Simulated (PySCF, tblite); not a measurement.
# C3H3NO: diradical character

Wanted: diradical character for C3H3NO (`CO[C]C#N`).

Computed with tblite 0.8.0 and PySCF 2.14.0 and routines of our own; the level stands in each step. Atoms count from 0.

## Step 1: The starting structure

8 atoms, charge 0, high-spin multiplicity 3; geometry from: distance geometry.

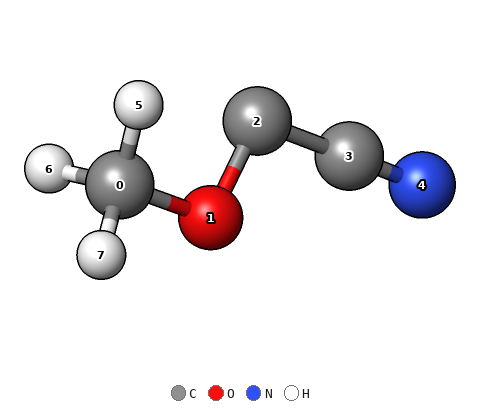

The starting geometry (carbon grey, oxygen red, nitrogen blue, hydrogen white).

## Step 2: Optimising the geometry with GFN2-xTB, multiplicity 3

What the job is given:

```
{"job": {"kind": "relax", "method": "GFN2-xTB"}, "charge": 0, "multiplicity": 3}
C     -1.322500     0.203100    -0.034400
O     -0.096100    -0.309300     0.434100
C      0.907800     0.265500    -0.337500
C      2.176100    -0.306500     0.122300
N      3.187900    -0.781500     0.487400
H     -1.214000     1.270000    -0.332600
H     -1.586500    -0.363700    -0.938600
H     -2.052600     0.022400     0.754700
```

Started as:

```console
$ OMP_NUM_THREADS=1 python exch_run.py task.json out
```

The driver reads the jobs from task.json and runs them one after another.

What it wrote:

```text
step      E/eV     max force
  0    -400.40534    5.273
  1    -400.81780    4.378
  2    -400.73474    7.655
  3    -400.99617    0.885
  4    -401.02600    0.844
  5    -401.08694    1.371
  6    -401.14370    0.954
  7    -401.17622    0.784
  8    -401.21122    0.869
  9    -401.24025    1.234
 10    -401.26873    1.075
 11    -401.28740    0.405
 12    -401.29459    0.302
 13    -401.30314    0.362
 14    -401.31532    0.424
 15    -401.33220    0.766
 16    -401.34283    0.550
 17    -401.36110    0.492
 18    -401.37533    0.483
 19    -401.40069    0.368
 20    -401.41090    0.302
 21    -401.42158    0.378
 22    -401.42693    0.165
 23    -401.42771    0.609
 24    -401.43165    0.095
 25    -401.43253    0.083
 26    -401.43421    0.144
 27    -401.43526    0.155
 28    -401.43679    0.160
 29    -401.43821    0.156
 30    -401.43973    0.179
 31    -401.44099    0.135
 32    -401.44202    0.105
 33    -401.44198    0.335
 34    -401.44351    0.129
 35    -401.44415    0.087
 36    -401.44498    0.112
 37    -401.44520    0.051
 38    -401.44548    0.048
 39    -401.44601    0.042
 40    -401.44621    0.040
 41    -401.44633    0.026
 42    -401.44639    0.017
```

Along the way: (not every step is listed) (the energy doesn't fall at every step)

```
step  energy from step 0 (eV)  largest force (eV/Å)
   0                   0.0000                5.2726
   1                  -0.4125                4.3778
   2                  -0.3294                7.6552
   3                  -0.5908                0.8846
   4                  -0.6207                0.8444
   5                  -0.6816                1.3706
   6                  -0.7384                0.9537
   7                  -0.7709                0.7845
   8                  -0.8059                0.8687
  10                  -0.8634                1.0747
  12                  -0.8893                0.3016
  14                  -0.9100                0.4241
  16                  -0.9375                0.5500
  18                  -0.9700                0.4827
  20                  -1.0056                0.3017
  22                  -1.0216                0.1649
  24                  -1.0263                0.0947
  26                  -1.0289                0.1441
  28                  -1.0314                0.1599
  30                  -1.0344                0.1794
  32                  -1.0367                0.1053
  34                  -1.0382                0.1293
  36                  -1.0396                0.1124
  37                  -1.0399                0.0513
  38                  -1.0401                0.0485
  39                  -1.0407                0.0420
  40                  -1.0409                0.0399
  41                  -1.0410                0.0255
  42                  -1.0410                0.0169
```

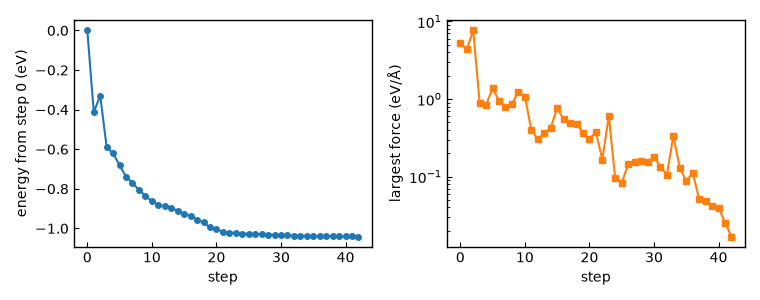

Energy and force, step by step.

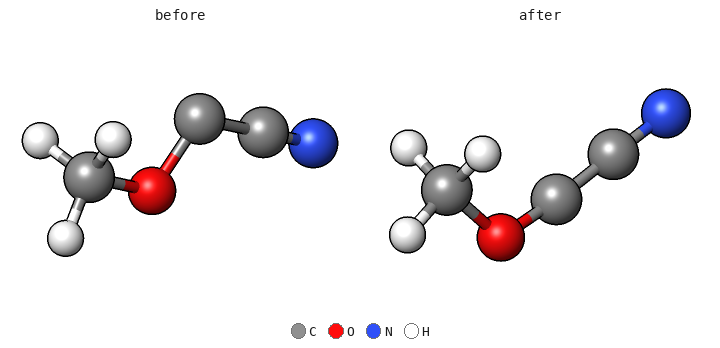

The geometry before (left) and after (right).

Close pairs (by a distance rule), those that changed most:

```
 bond  before (Å)  after (Å)  change (Å)
C2–C3       1.465      1.276      -0.189
O1–C2       1.391      1.287      -0.104
C3–N4       1.176      1.197      +0.021
C0–H5       1.113      1.093      -0.020
C0–O1       1.409      1.429      +0.019
C0–H6       1.099      1.093      -0.006
C0–H7       1.090      1.088      -0.002
```

The next job starts from the end point, and lists it.

## Step 3: Geometry optimisation at PBE0-D3(BJ)/def2-SVP, multiplicity 3

What the job is given:

```
{"job": {"kind": "geom", "xc": "PBE0", "basis": "def2-SVP", "d3": "d3bj", "grid": 1, "mult": 3}, "charge": 0, "multiplicity": 3}
C     -1.271803     0.256162    -0.115986
O     -0.377688    -0.362513     0.810612
C      0.869474    -0.452710     0.506487
C      2.083925    -0.343394     0.129486
N      3.229413    -0.297291    -0.213992
H     -0.953790     1.279338    -0.330922
H     -1.314896    -0.315255    -1.046624
H     -2.246420     0.254488     0.367208
```

What it wrote:

```text
step   0  E = -245.47200106  max force = 0.031967
step   1  E = -245.47334753  max force = 0.007318
step   2  E = -245.47377999  max force = 0.008342
step   3  E = -245.47491905  max force = 0.063296
step   4  E = -245.47529057  max force = 0.030775
step   5  E = -245.47563374  max force = 0.036120
step   6  E = -245.47573169  max force = 0.047976
step   7  E = -245.47601440  max force = 0.042134
step   8  E = -245.47654742  max force = 0.033243
step   9  E = -245.47782328  max force = 0.010659
step  10  E = -245.47871815  max force = 0.006877
step  11  E = -245.47905225  max force = 0.005887
step  12  E = -245.47911765  max force = 0.001916
step  13  E = -245.47913652  max force = 0.001582
step  14  E = -245.47918046  max force = 0.003223
step  15  E = -245.47923192  max force = 0.003968
step  16  E = -245.47933209  max force = 0.006497
step  17  E = -245.47947038  max force = 0.006955
step  18  E = -245.47972957  max force = 0.004103
step  19  E = -245.47982887  max force = 0.003546
step  20  E = -245.47986142  max force = 0.001939
step  21  E = -245.47988547  max force = 0.000681
step  22  E = -245.47988960  max force = 0.000409
optimisation converged
```

Wall time 58 s (1 thread of Arm Neoverse V2, shared host).

Step by step:

```
step  energy from step 0 (eV)  largest force component (eV/Å)
   0                   0.0000                          1.6438
   1                  -0.0366                          0.3763
   2                  -0.0484                          0.4290
   3                  -0.0794                          3.2548
   4                  -0.0895                          1.5825
   5                  -0.0989                          1.8574
   6                  -0.1015                          2.4670
   7                  -0.1092                          2.1666
   8                  -0.1237                          1.7094
   9                  -0.1584                          0.5481
  10                  -0.1828                          0.3536
  11                  -0.1919                          0.3027
  12                  -0.1937                          0.0985
  13                  -0.1942                          0.0813
  14                  -0.1954                          0.1657
  15                  -0.1968                          0.2040
  16                  -0.1995                          0.3341
  17                  -0.2033                          0.3576
  18                  -0.2103                          0.2110
  19                  -0.2130                          0.1823
  20                  -0.2139                          0.0997
  21                  -0.2145                          0.0350
  22                  -0.2147                          0.0210
```

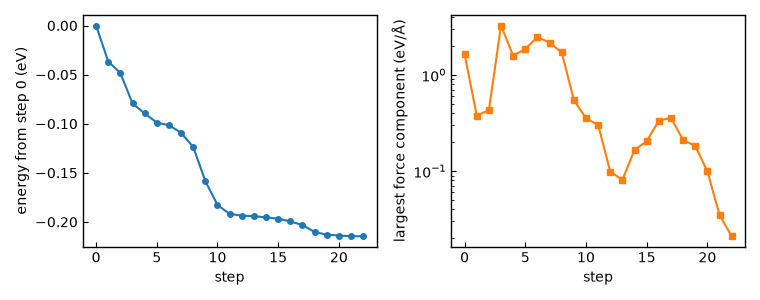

Energy and largest force along the relaxation.

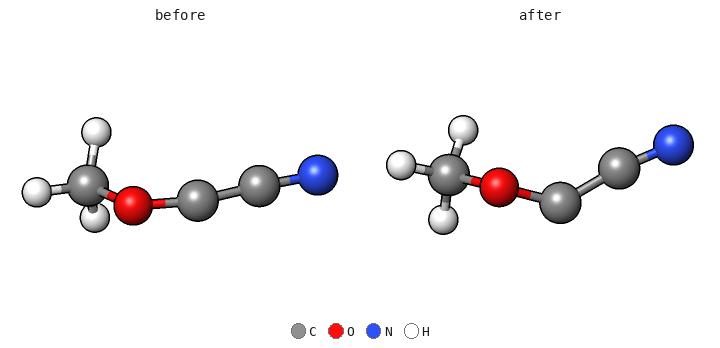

Before and after, at one scale.

Distances of close pairs at the start and the end, largest changes first:

```
 bond  before (Å)  after (Å)  change (Å)
C2–C3       1.276      1.356      +0.079
C3–N4       1.197      1.183      -0.014
O1–C2       1.287      1.300      +0.013
C0–H5       1.093      1.101      +0.008
C0–H7       1.088      1.096      +0.008
C0–H6       1.093      1.100      +0.007
C0–O1       1.429      1.429      +0.000
```

The next job starts from the end point, and lists it.

```
                       at the end point  value
point group (found at 0.08 Å tolerance)     C1
                      dipole moment (D)    n/a
                                   ⟨S²⟩  2.042
```

## Step 4: Relaxing the molecule at PBE0-D3(BJ)/def2-SVP, multiplicity 1 (broken symmetry allowed)

What the job is given:

```
{"job": {"kind": "geom", "xc": "PBE0", "basis": "def2-SVP", "d3": "d3bj", "grid": 1, "mult": 1, "from_first": true, "bs": true}, "charge": 0, "multiplicity": 1}
C     -1.265025     0.208333    -0.052796
O     -0.252526    -0.272184     0.833355
C      0.846214    -0.735184     0.314608
C      2.077939    -0.237715     0.043315
N      3.186690     0.059420    -0.243639
H     -0.890979     1.075772    -0.618377
H     -1.573563    -0.586718    -0.747386
H     -2.110534     0.507101     0.577189
```

What it wrote:

```text
step   0  E = -245.46320489  max force = 0.007361
step   1  E = -245.46460678  max force = 0.011521
step   2  E = -245.47032155  max force = 0.022892
step   3  E = -245.48358544  max force = 0.032230
step   4  E = -245.49126324  max force = 0.028278
step   5  E = -245.49705273  max force = 0.027366
step   6  E = -245.49817198  max force = 0.004535
step   7  E = -245.49834811  max force = 0.002451
step   8  E = -245.49838460  max force = 0.001059
step   9  E = -245.49842575  max force = 0.001144
step  10  E = -245.49883156  max force = 0.008183
step  11  E = -245.49913289  max force = 0.004749
step  12  E = -245.49949670  max force = 0.003791
step  13  E = -245.49961542  max force = 0.001114
step  14  E = -245.49969443  max force = 0.001098
step  15  E = -245.49970340  max force = 0.000707
step  16  E = -245.49970718  max force = 0.000274
optimisation converged
```

It took 48 s on 1 thread of Arm Neoverse V2, shared host.

Relaxation path:

```
step  energy from step 0 (eV)  largest force component (eV/Å)
   0                   0.0000                          0.3785
   1                  -0.0381                          0.5924
   2                  -0.1937                          1.1772
   3                  -0.5546                          1.6573
   4                  -0.7635                          1.4541
   5                  -0.9210                          1.4072
   6                  -0.9515                          0.2332
   7                  -0.9563                          0.1260
   8                  -0.9573                          0.0545
   9                  -0.9584                          0.0588
  10                  -0.9695                          0.4208
  11                  -0.9777                          0.2442
  12                  -0.9876                          0.1949
  13                  -0.9908                          0.0573
  14                  -0.9929                          0.0565
  15                  -0.9932                          0.0364
  16                  -0.9933                          0.0141
```

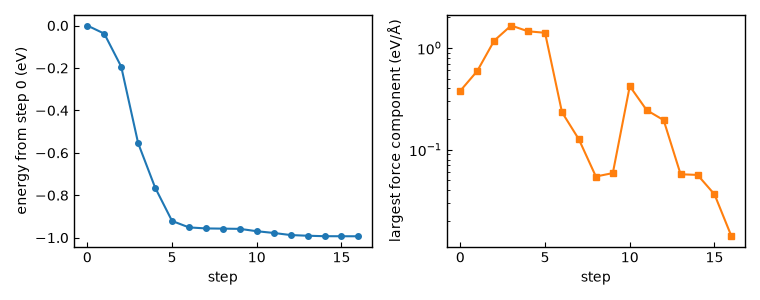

Energy and force, step by step.

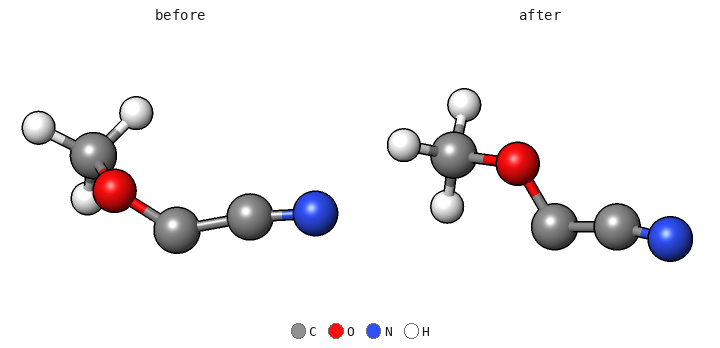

Before and after, at one scale.

Distances of close pairs at the start and the end, largest changes first:

```
 bond  before (Å)  after (Å)  change (Å)
C2–C3       1.356      1.439      +0.083
C3–N4       1.183      1.164      -0.019
O1–C2       1.300      1.286      -0.014
C0–H5       1.101      1.098      -0.003
C0–H7       1.096      1.098      +0.002
C0–H6       1.100      1.098      -0.002
C0–O1       1.429      1.428      -0.001
```

Final coordinates:

```
atom    x (Å)    y (Å)    z (Å)
  C0  -1.3417   0.2487  -0.0242
  O1   0.0623   0.3587   0.2133
  C2   0.8052  -0.6032  -0.2076
  C3   2.1870  -0.3480   0.1027
  N4   3.3427  -0.3446   0.2444
  H5  -1.6447   1.1202  -0.6195
  H6  -1.5477  -0.6907  -0.5542
  H7  -1.8449   0.2777   0.9513
```

```
                       at the end point  value
point group (found at 0.08 Å tolerance)     Cs
                      dipole moment (D)    n/a
                                   ⟨S²⟩  0.000
```

## Step 5: Diradical character: CASSCF and SC-NEVPT2/def2-SVP (2,2), geometry of multiplicity 3

The job, as its differences from that of step 4:

```diff
@@ -1,2 +1,2 @@
-{"job": {"kind": "geom", "xc": "PBE0", "basis": "def2-SVP", "d3": "d3bj", "grid": 1, "mult": 1, "from_first": true, "bs": true}, "charge": 0, "multiplicity": 1}
+{"job": {"kind": "cas", "basis": "def2-SVP", "active": "magnetic"}, "charge": 0, "high_spin_multiplicity": 3}
 C     -1.265025     0.208333    -0.052796
```

Method: CASSCF and SC-NEVPT2/def2-SVP spin states, gas phase.

What it wrote:

```text
start orbitals: natural orbitals of the high-spin HF determinant (converged)
active space: 2 electrons in 2 orbitals, 17 closed; orbitals optimised for multiplicities 3 1
macro   0  E = -244.2950343228  dE =  0.000e+00  |g| = 2.354e-01
macro   1  E = -244.3064253480  dE = -1.139e-02  |g| = 1.460e-01
macro   2  E = -244.3100281754  dE = -3.603e-03  |g| = 9.231e-02
macro   3  E = -244.3111460073  dE = -1.118e-03  |g| = 4.320e-02
macro   4  E = -244.3115548887  dE = -4.089e-04  |g| = 2.044e-02
macro   5  E = -244.3116113485  dE = -5.646e-05  |g| = 8.348e-03
macro   6  E = -244.3116245491  dE = -1.320e-05  |g| = 3.718e-03
macro   7  E = -244.3116272720  dE = -2.723e-06  |g| = 2.349e-03
macro   8  E = -244.3116285052  dE = -1.233e-06  |g| = 1.147e-03
macro   9  E = -244.3116289233  dE = -4.181e-07  |g| = 6.873e-04
macro  10  E = -244.3116290507  dE = -1.274e-07  |g| = 3.751e-04
macro  11  E = -244.3116290865  dE = -3.578e-08  |g| = 1.605e-04
CASSCF converged, mean energy = -244.3116290865
2S+1 = 3  root 0  E(CAS) = -244.32916059  E(NEVPT2) = -245.02999219  occupations 1.000 1.000
2S+1 = 1  root 0  E(CAS) = -244.29409758  E(NEVPT2) = -244.99530712  occupations 1.747 0.253
2S+1 = 1  root 1  E(CAS) = -244.25494536  E(NEVPT2) = -244.97998195  occupations 1.058 0.942
2S+1 = 1  root 2  E(CAS) = -244.18234732  E(NEVPT2) = -244.92456691  occupations 1.748 0.252
D(spin-spin) = 0.5735 cm-1, E/D = 0.129
D(spin-orbit) = 0.0859 cm-1, D(total) = 0.6574 cm-1, E/D = 0.112
```

Wall time 1.7 s (1 thread of Arm Neoverse V2, shared host).

In short:

```
                   quantity          value
                 J (CASSCF)      3848 cm⁻¹
                 J (NEVPT2)      3806 cm⁻¹
low less high spin (NEVPT2)  21.8 kcal/mol
         diradical index y0           0.25
               zero-field D     0.657 cm⁻¹
```

Mulliken spin populations of the high-spin state:

```
atom  value (e)
  C0       0.01
  O1       0.11
  C2       1.70
  C3      -0.04
  N4       0.21
  H5       0.00
  H6       0.01
  H7       0.00
```

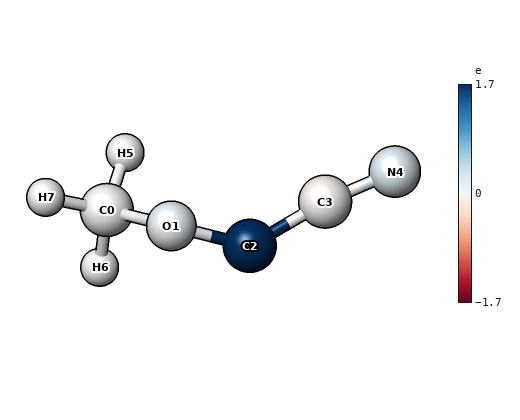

Mulliken spin populations of the high-spin state, as colours on the atoms.

## Step 6: Diradical character: CASSCF and SC-NEVPT2/def2-SVP (6,6), geometry of multiplicity 3

The job, as its differences from that of step 5:

```diff
@@ -1,2 +1,2 @@
-{"job": {"kind": "cas", "basis": "def2-SVP", "active": "magnetic"}, "charge": 0, "high_spin_multiplicity": 3}
+{"job": {"kind": "cas", "basis": "def2-SVP", "active": "natural", "max": 8}, "charge": 0, "high_spin_multiplicity": 3}
 C     -1.265025     0.208333    -0.052796
```

Level: CASSCF and SC-NEVPT2/def2-SVP spin states, gas phase.

What it wrote:

```text
start orbitals: natural orbitals of the high-spin HF determinant (converged)
active space: 6 electrons in 6 orbitals, 15 closed; orbitals optimised for multiplicities 3 1
macro   0  E = -244.3983668176  dE =  0.000e+00  |g| = 1.560e-01
macro   1  E = -244.4029327739  dE = -4.566e-03  |g| = 4.144e-02
macro   2  E = -244.4035083288  dE = -5.756e-04  |g| = 1.643e-02
macro   3  E = -244.4035412351  dE = -3.291e-05  |g| = 8.485e-03
macro   4  E = -244.4035484668  dE = -7.232e-06  |g| = 1.906e-03
macro   5  E = -244.4035494173  dE = -9.505e-07  |g| = 8.959e-04
macro   6  E = -244.4035498677  dE = -4.504e-07  |g| = 4.749e-04
macro   7  E = -244.4035499760  dE = -1.083e-07  |g| = 3.417e-04
macro   8  E = -244.4035500289  dE = -5.281e-08  |g| = 1.683e-04
CASSCF converged, mean energy = -244.4035500289
2S+1 = 3  root 0  E(CAS) = -244.42219245  E(NEVPT2) = -245.02477064  occupations 1.931 1.926 1.003 1.003 0.071 0.066
2S+1 = 3  root 1  E(CAS) = -244.22612243  E(NEVPT2) = -244.84799278  occupations 1.726 1.504 1.248 1.085 0.248 0.190
2S+1 = 1  root 0  E(CAS) = -244.38490760  E(NEVPT2) = -244.99127689  occupations 1.948 1.912 1.724 0.289 0.077 0.049
2S+1 = 1  root 1  E(CAS) = -244.35452010  E(NEVPT2) = -244.97997739  occupations 1.932 1.929 1.049 0.963 0.065 0.061
2S+1 = 1  root 2  E(CAS) = -244.29028932  E(NEVPT2) = -244.92950879  occupations 1.961 1.892 1.716 0.314 0.080 0.037
D(spin-spin) = 0.6701 cm-1, E/D = 0.121
D(spin-orbit) = 0.1185 cm-1, D(total) = 0.7868 cm-1, E/D = 0.103
```

Wall time 1.4 s (1 thread of Arm Neoverse V2, shared host).

Key values:

```
                   quantity          value
                 J (CASSCF)      4092 cm⁻¹
                 J (NEVPT2)      3676 cm⁻¹
low less high spin (NEVPT2)  21.0 kcal/mol
         diradical index y0           0.29
               zero-field D     0.787 cm⁻¹
```

## Step 7: Diradical character: CASSCF and SC-NEVPT2/def2-SVP (4,4), geometry of multiplicity 3

The job, as its differences from that of step 6:

```diff
@@ -1,2 +1,2 @@
-{"job": {"kind": "cas", "basis": "def2-SVP", "active": "natural", "max": 8}, "charge": 0, "high_spin_multiplicity": 3}
+{"job": {"kind": "cas", "basis": "def2-SVP", "active": "natural", "max": 4, "thr": 0.006, "orbitals": "high"}, "charge": 0, "high_spin_multiplicity": 3}
 C     -1.265025     0.208333    -0.052796
```

With the program's defaults for keys left out, this is: CASSCF and SC-NEVPT2/def2-SVP spin states, gas phase.

What it wrote:

```text
start orbitals: natural orbitals of the high-spin HF determinant (converged)
active space: 4 electrons in 4 orbitals, 16 closed; orbitals optimised for multiplicities 3
macro   0  E = -244.3572169635  dE =  0.000e+00  |g| = 1.023e-01
macro   1  E = -244.3616050192  dE = -4.388e-03  |g| = 5.910e-02
macro   2  E = -244.3647484952  dE = -3.143e-03  |g| = 5.043e-02
macro   3  E = -244.3654582361  dE = -7.097e-04  |g| = 3.294e-02
macro   4  E = -244.3658724664  dE = -4.142e-04  |g| = 7.974e-03
macro   5  E = -244.3658869225  dE = -1.446e-05  |g| = 3.275e-03
macro   6  E = -244.3658891323  dE = -2.210e-06  |g| = 9.412e-04
macro   7  E = -244.3658893742  dE = -2.419e-07  |g| = 4.436e-04
macro   8  E = -244.3658894347  dE = -6.048e-08  |g| = 1.828e-04
CASSCF converged, mean energy = -244.3658894347
2S+1 = 3  root 0  E(CAS) = -244.36588943  E(NEVPT2) = -245.02632985  occupations 1.925 1.002 1.000 0.073
2S+1 = 3  root 1  E(CAS) = -244.16480112  E(NEVPT2) = -244.83300642  occupations 1.577 1.053 1.000 0.371
2S+1 = 1  root 0  E(CAS) = -244.31018419  E(NEVPT2) = -244.99136418  occupations 1.945 1.614 0.377 0.063
2S+1 = 1  root 1  E(CAS) = -244.29451168  E(NEVPT2) = -244.97605992  occupations 1.921 1.065 0.937 0.078
2S+1 = 1  root 2  E(CAS) = -244.22567116  E(NEVPT2) = -244.93250793  occupations 1.920 1.625 0.406 0.049
D(spin-spin) = 0.6324 cm-1, E/D = 0.122
D(spin-orbit) = 0.0826 cm-1, D(total) = 0.7126 cm-1, E/D = 0.109
```

It took 1 s on 1 thread of Arm Neoverse V2, shared host.

J and the spin gap of this run are not to be taken as properties: the orbitals were optimised for multiplicity 3 alone, so the other state lies too high.

(Part 1 of 4 ends here.)
